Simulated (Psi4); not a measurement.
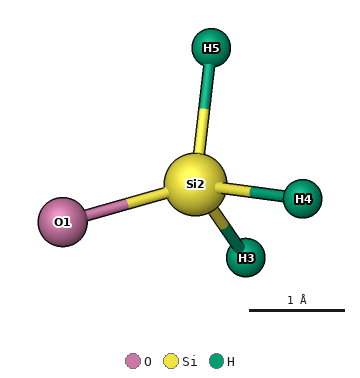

Fig. 1: The structure (ball-and-stick view, seen at a tilt; atoms are numbered from 1 in the order of the input). Bond lengths as drawn: H–Si 1.52 Å and O–Si 1.53 Å.

**SiH₃O (charge −1): polarizability calculation (part 1 of 2)**

System: SiH₃O, charge −1, SMILES [O-][SiH3].
Method: CC2/pcseg-1, RHF (Psi4 1.11).

The geometry comes from this level: GFN2-xTB (4 decimals).

**Input file (calc.py)**
```python
import psi4
from rdkit import Chem

psi4.set_memory('1600 MB')
psi4.set_num_threads(1)
psi4.core.set_output_file('psi4.out', False)

rd = Chem.SDMolSupplier('h3osi.sdf', removeHs=False, sanitize=False)[0]
xyz = rd.GetConformer().GetPositions()
atoms = '\n'.join(f'{a.GetSymbol()} {x:.4f} {y:.4f} {z:.4f}' for a, (x, y, z) in zip(rd.GetAtoms(), xyz))
geom = psi4.geometry('-1 1\n' + atoms + '')

psi4.set_options({
    'reference': 'rhf',
    'scf_type': 'pk',
    'freeze_core': True,
    'omega': [589, 'nm'],
    'scf_initial_accelerator': 'adiis',
})

E = psi4.properties('cc2/pcseg-1', properties=['polarizability'])
print('E =', round(E, 9))
```

**File h3osi.sdf**
```

     RDKit          3D

  5  4  0  0  0  0  0  0  0  0999 V2000
   -1.4442    0.2714    0.7001 O   0  0  0  0  0  0  0  0  0  0  0  0
   -0.0827    0.0156    0.0398 Si  0  0  0  0  0  4  0  0  0  0  0  0
   -0.1044   -0.2474   -1.4526 H   0  0  0  0  0  0  0  0  0  0  0  0
    0.6978   -1.1746    0.5614 H   0  0  0  0  0  0  0  0  0  0  0  0
    0.9335    1.1350    0.1513 H   0  0  0  0  0  0  0  0  0  0  0  0
  2  1  1  0
  3  2  1  0
  4  2  1  0
  5  2  1  0
M  CHG  1   1  -1
M  END
$$$$
```

Launch command:
```bash
python calc.py
```

**Output**
```
=> Loading Basis Set <=

    Name: PCSEG-1
    Role: ORBITAL
    Keyword: BASIS

         ---------------------------------------------------------
                                   SCF
                              RHF Reference
                        1 Threads,   1525 MiB Core
         ---------------------------------------------------------

  ==> Geometry <==

    Molecular point group: c1
    Full point group: C1

    Geometry (in Angstrom), charge = -1, multiplicity = 1:

       Center              X                  Y                   Z               Mass
    ------------   -----------------  -----------------  -----------------  -----------------
         O           -0.936177044078     0.175896565711     0.453993949811    15.994914619570
         SI           0.425322955922    -0.079903434289    -0.206306050189    27.976926534650
         H            0.403622955922    -0.342903434289    -1.698706050189     1.007825032230
         H            1.205822955922    -1.270103434289     0.315293949811     1.007825032230
         H            1.441522955922     1.039496565711    -0.094806050189     1.007825032230

  Running in c1 symmetry.

  Rotational constants: A =      3.00874  B =      0.54357  C =      0.54354 [cm^-1]
  Rotational constants: A =  90199.65311  B =  16295.88965  C =  16295.04166 [MHz]
  Nuclear repulsion =   58.862888211512775

  Charge       = -1
  Multiplicity = 1
  Electrons    = 26
  Nalpha       = 13
  Nbeta        = 13

  ==> Algorithm <==

  SCF Algorithm Type is PK.
  DIIS enabled.
  MOM disabled.
  Fractional occupation disabled.
  Guess Type is SAD.
  Energy threshold   = 1.00e-10
  Density threshold  = 1.00e-10
  Integral threshold = 1.00e-12

  ==> Primary Basis <==

  Basis Set: PCSEG-1
    Blend: PCSEG-1
    Number of shells: 23
    Number of basis functions: 47
    Number of Cartesian functions: 49
    Spherical Harmonics?: true
    Max angular momentum: 2

  ==> Integral Setup <==

  Using in-core PK algorithm.
   Calculation information:
      Number of atoms:                   5
      Number of AO shells:              23
      Number of primitives:             50
      Number of atomic orbitals:        49
      Number of basis functions:        47

      Integral cutoff                 1.00e-12
      Number of threads:                 1

  Performing in-core PK
  Using 1273512 doubles for integral storage.
  We computed 37864 shell quartets total.
  Whereas there are 38226 unique shell quartets.

  ==> DiskJK: Disk-Based J/K Matrices <==

    J tasked:                  Yes
    K tasked:                  Yes
    wK tasked:                  No
    Memory [MiB]:             1144
    Schwarz Cutoff:          1E-12

  Minimum eigenvalue in the overlap matrix is 1.1515225855E-02.
  Reciprocal condition number of the overlap matrix is 2.7752986054E-03.
    Using symmetric orthogonalization.

  ==> Pre-Iterations <==

  SCF Guess: Superposition of Atomic Densities via on-the-fly atomic UHF (no occupation information).

   -------------------------
    Irrep   Nso     Nmo
   -------------------------
     A         47      47
   -------------------------
    Total      47      47
   -------------------------

  ==> Iterations <==

                        Total Energy        Delta E     RMS |[F,P]|

   @RHF iter SAD:  -364.65163276711945   -3.64652e+02   0.00000e+00
   @RHF iter   1:  -365.32832952298588   -6.76697e-01   1.35244e-02 ADIIS/DIIS
   @RHF iter   2:  -365.39492140463108   -6.65919e-02   1.18010e-02 ADIIS/DIIS
   @RHF iter   3:  -365.51361772496836   -1.18696e-01   7.76768e-04 ADIIS/DIIS
   @RHF iter   4:  -365.51472379067701   -1.10607e-03   1.28874e-04 ADIIS/DIIS
   @RHF iter   5:  -365.51477004441620   -4.62537e-05   2.36759e-05 DIIS
   @RHF iter   6:  -365.51477192177714   -1.87736e-06   5.22328e-06 DIIS
   @RHF iter   7:  -365.51477201992157   -9.81444e-08   1.44465e-06 DIIS
   @RHF iter   8:  -365.51477202830097   -8.37940e-09   3.21261e-07 DIIS
   @RHF iter   9:  -365.51477202866619   -3.65219e-10   3.74532e-08 DIIS
   @RHF iter  10:  -365.51477202867000   -3.80851e-12   6.65556e-09 DIIS
   @RHF iter  11:  -365.51477202866960    3.97904e-13   9.73203e-10 DIIS
   @RHF iter  12:  -365.51477202866954    5.68434e-14   1.05679e-10 DIIS
   @RHF iter  13:  -365.51477202866914    3.97904e-13   1.73188e-11 DIIS
  Energy and wave function converged.

  ==> Post-Iterations <==

    Orbital Energies [Eh]
    ---------------------

    Doubly Occupied:

       1A    -68.527496     2A    -20.204117     3A     -5.891613
       4A     -4.007654     5A     -4.007319     6A     -4.007318
       7A     -0.976374     8A     -0.464829     9A     -0.281245
      10A     -0.281136    11A     -0.256864    12A     -0.166879
      13A     -0.166843

    Virtual:

      14A      0.333387    15A      0.369683    16A      0.369763
      17A      0.416727    18A      0.525219    19A      0.525238
      20A      0.570978    21A      0.769409    22A      0.850273
      23A      0.850407    24A      0.959461    25A      1.060405
      26A      1.060504    27A      1.291921    28A      1.420708
      29A      1.420942    30A      1.490044    31A      1.490102
      32A      1.731315    33A      2.092632    34A      2.286269
      35A      2.343918    36A      2.343936    37A      2.499704
      38A      2.499776    39A      2.559328    40A      2.825232
      41A      2.848773    42A      2.848835    43A      3.031904
      44A      3.032103    45A      3.132264    46A      3.132635
      47A      3.645863

    Final Occupation by Irrep:
              A
    DOCC [    13 ]
    NA   [    13 ]
    NB   [    13 ]

  @RHF Final Energy:  -365.51477202866914

   => Energetics <=

    Nuclear Repulsion Energy =             58.8628882115127752
    One-Electron Energy =                -630.2759479379321874
    Two-Electron Energy =                 205.8982876977503054
    Total Energy =                       -365.5147720286690856

Computation Completed

Properties will be evaluated at   0.000000,   0.000000,   0.000000 [a0]

Properties computed using the SCF density matrix

 Multipole Moments:

 ------------------------------------------------------------------------------------
     Multipole            Electronic (a.u.)      Nuclear  (a.u.)        Total (a.u.)
 ------------------------------------------------------------------------------------

 L = 1.  Multiply by 2.5417464519 to convert [e a0] to [Debye]
 Dipole X            :         -2.1896890            2.8649645            0.6752755
 Dipole Y            :          0.4117749           -0.5385452           -0.1267703
 Dipole Z            :          1.0592214           -1.3881007           -0.3288793
 Magnitude           :                                                    0.7617278

 ------------------------------------------------------------------------------------

	total time  =          1 seconds =       0.02 minutes
 MINTS: Wrapper to libmints.

   Calculation information:
      Number of threads:                 1
      Number of atoms:                   5
      Number of AO shells:              23
      Number of SO shells:              23
      Number of primitives:             50
      Number of atomic orbitals:        49
      Number of basis functions:        47

      Number of irreps:                  1
      Integral cutoff                 1.00e-12
      Number of functions per irrep: [  47 ]

 OEINTS: Overlap, kinetic, potential, dipole, and quadrupole integrals
         stored in file 35.

      Computing two-electron integrals...done
      Computed 615307 non-zero two-electron integrals.
        Stored in file 33.

	Wfn Parameters:
	--------------------
	Wavefunction         = CC2
	Number of irreps     = 1
	Number of MOs        = 47
	Number of active MOs = 41
	AO-Basis             = NONE
	Semicanonical        = false
	Reference            = RHF
	Print Level          = 1

	IRREP	# MOs	# FZDC	# DOCC	# SOCC	# VIRT	# FZVR
	-----	-----	------	------	------	------	------
	 A	   47	    6	    7	    0	    34	    0
	Transforming integrals...
	IWL integrals will be deleted.
	(OO|OO)...
	Presorting SO-basis two-electron integrals.
	Sorting File: SO Ints (nn|nn) nbuckets = 1
	Constructing frozen core operators
	Starting first half-transformation.
	Sorting half-transformed integrals.
	First half integral transformation complete.
	Starting second half-transformation.
	Two-electron integral transformation complete.
	(OO|OV)...
	Starting second half-transformation.
	Two-electron integral transformation complete.
	(OO|VV)...
	Starting second half-transformation.
	Two-electron integral transformation complete.
	(OV|OO)...
	Starting first half-transformation.
	Sorting half-transformed integrals.
	First half integral transformation complete.
	Starting second half-transformation.
	Two-electron integral transformation complete.
	(OV|OV)...
	Starting second half-transformation.
	Two-electron integral transformation complete.
	(OV|VV)...
	Starting second half-transformation.
	Two-electron integral transformation complete.
	(VV|OO)...
	Starting first half-transformation.
	Sorting half-transformed integrals.
	First half integral transformation complete.
	Starting second half-transformation.
	Two-electron integral transformation complete.
	(VV|OV)...
	Starting second half-transformation.
	Two-electron integral transformation complete.
	(VV|VV)...
	Starting second half-transformation.
	Two-electron integral transformation complete.
	Frozen core energy     =   -386.27839538527547

	Size of irrep 0 of <ab|cd> integrals:      1.336 (MW) /     10.691 (MB)
	Total:                                     1.336 (MW) /     10.691 (MB)

	Size of irrep 0 of <ia|bc> integrals:      0.275 (MW) /      2.201 (MB)
	Total:                                     0.275 (MW) /      2.201 (MB)

	Size of irrep 0 of tijab amplitudes:       0.057 (MW) /      0.453 (MB)
	Total:                                     0.057 (MW) /      0.453 (MB)

	Nuclear Rep. energy          =     58.86288821151278
	SCF energy                   =   -365.51477202866914
	One-electron energy          =    -71.01018980237932
	Two-electron energy          =     32.91092494747174
	Reference energy             =   -365.51477202867028

	total time  =          0 seconds =       0.00 minutes
            **************************
            *                        *
            *        CCENERGY        *
            *                        *
            **************************

    Nuclear Rep. energy (wfn)     =   58.862888211512775
    SCF energy          (wfn)     = -365.514772028669142
    Reference energy    (file100) = -365.514772028670279

    Input parameters:
    -----------------
    Wave function   =     CC2
    Reference wfn   =     RHF
    Brueckner       =     No
    Memory (Mbytes) =     1600.0
    Maxiter         =     50
    R_Convergence   =     1.0e-07
    E_Convergence   =     1.0e-08
    Restart         =     Yes
    DIIS            =     Yes
    AO Basis        =     NONE
    ABCD            =     NEW
    Cache Level     =     2
    Cache Type      =     LOW
    Print Level     =     1
    Num. of threads =     1
    # Amps to Print =     10
    Print MP2 Amps? =     No
    Analyze T2 Amps =     No
    Print Pair Ener =     No
    Local CC        =     No
    SCS-MP2         =     False
    SCSN-MP2        =     False
    SCS-CCSD        =     False
```

Run time: the Psi4 run behind this (5 atoms in its input) took 6.6 s (wall time) on one thread of AMD EPYC 9R45 (Zen 5). The host was shared with other jobs, which can slow a run.
